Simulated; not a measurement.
**C2H7BrSi···H2: density, localisation and related maps**

```xyz
13

Si   -0.2851    0.3546   -0.9385
H     2.2005   -0.4480    2.3011
C    -0.9542    1.2356    0.5563
C    -0.1833   -1.4873   -0.7035
H    -1.0836    0.6872   -2.1460
H     2.3125   -0.1113    1.6435
Br    1.7793    1.1269   -1.3446
H    -0.9748    2.3150    0.3953
H    -1.9741    0.8991    0.7644
H    -0.3377    1.0305    1.4342
H     0.4441   -1.7335    0.1558
H    -1.1822   -1.8988   -0.5308
H     0.2387   -1.9698   -1.5870
```

The product side of a reaction path; geometry: PBE0-D4/def2-TZVP.

All numbers below come from RKS PBE0-D4/def2-TZVPP.

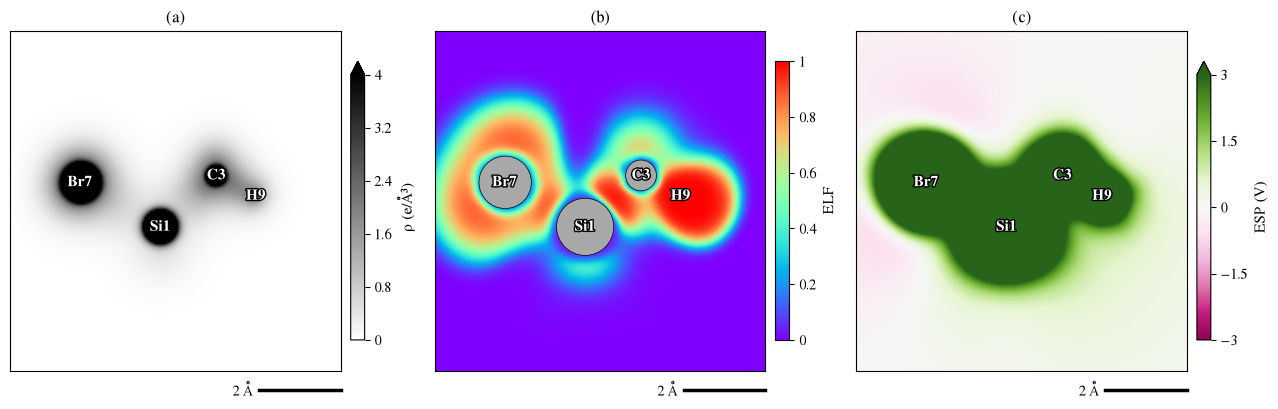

Figure 1. (a) total electron density; (b) ELF; (c) electrostatic potential on the plane of atoms Si1, C3 and H9. Grey discs cover the atomic cores in the ELF map.

What does the map show?

Answer. Atoms in the plane: Si, C, Br and H. C–Si (1.86 Å): ρ at the midpoint is about 0.99 e/Å³; the ELF peaks at about 0.95 between the atoms; a covalent bond. Si–Br (2.24 Å): ρ at the midpoint is about 0.75 e/Å³; the ELF peaks at about 0.85 between the atoms; a shared but strongly polarised pair. C–H (1.09 Å): the density is about 1.9 e/Å³ at the midpoint; the ELF climbs to about 1 towards the hydrogen, as it does in any bond to H; an ordinary covalent bond to hydrogen. The ELF also peaks beside Br7, away from the bonds: lone-pair regions. Outside the dense part of the complex the potential is most negative (−0.6 V) near Br7.

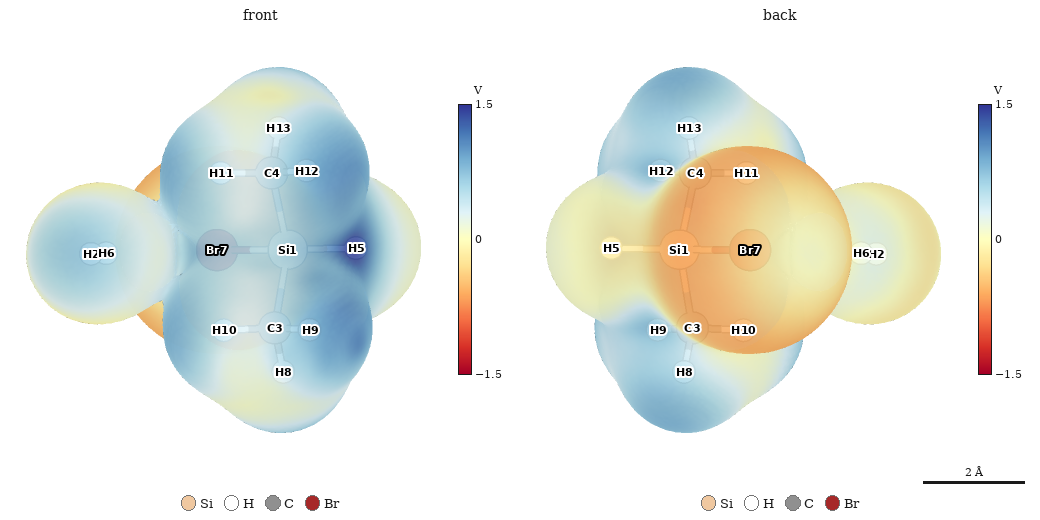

Figure 2. The molecular electrostatic potential painted on the density surface at 0.002 e/bohr³, seen from the front and from behind; the colour scale runs from red (negative) to blue (positive).

Where is the surface potential most negative and most positive?

Answer. The most negative region (about −0.6 V, or −14 kcal/mol for a unit charge) lies over Br7, the most positive (about +1.3 V, or +30 kcal/mol for a unit charge) over Si1.

Run time: the PBE0-D4/def2-TZVPP run behind this (13 atoms in its input) took 2 s of wall time on 8 threads of Arm Neoverse V2. Launch command: `dft run in.yaml --threads 8 --pin off --events-out ev --progress --plain --max-ram 19148MiB`. The host was shared with other jobs. The program was a development build.
